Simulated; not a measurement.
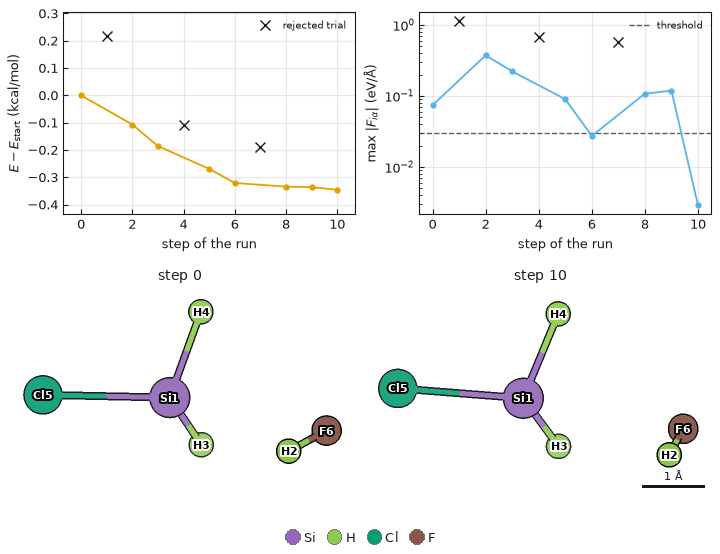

First and last geometry of a relaxation of SiH3ClF (multiplicity 2), with the history of the run. Style: ball-and-stick. Shown at a tilt.

The run was meant to prepare an end point of a later path (reaction) calculation, from a guessed geometry; whether the relaxed structure still is that end point isn't judged here.

These are results of UKS PBE0/def2-SVP, not measurements. Settings: collinear spin; force threshold 0.03 eV/Å; at most 50 steps.

Read the history and describe the run.

Answer. It converged. Over 7 accepted moves (10 points after the start) the energy falls by 0.35 kcal/mol. Largest force component: 0.074 eV/Å at the start, 0.0029 eV/Å at the end. The line search rejected the trial steps at points 1, 4, 7 of the run, counted from 0. The forces were under the threshold at step 6 (counted from 0), but the run went on from there. H2 moves most after the best rigid fit: 0.36 Å. Largest moves by element: H 0.36 Å, Cl 0.23 Å, Si 0.11 Å, F 0.09 Å. Near-neighbour distances that change, for instance: Si1–Cl5 2.075 → 2.079 Å. Cost: 37 s on 1 thread of Arm Neoverse V1, with other jobs on the host, peak memory 0.15 GiB.

Limits of the set-up: the start holds two separate molecules, 2.7 Å apart at their closest, whose relative position is a soft coordinate and is computed without a dispersion correction.
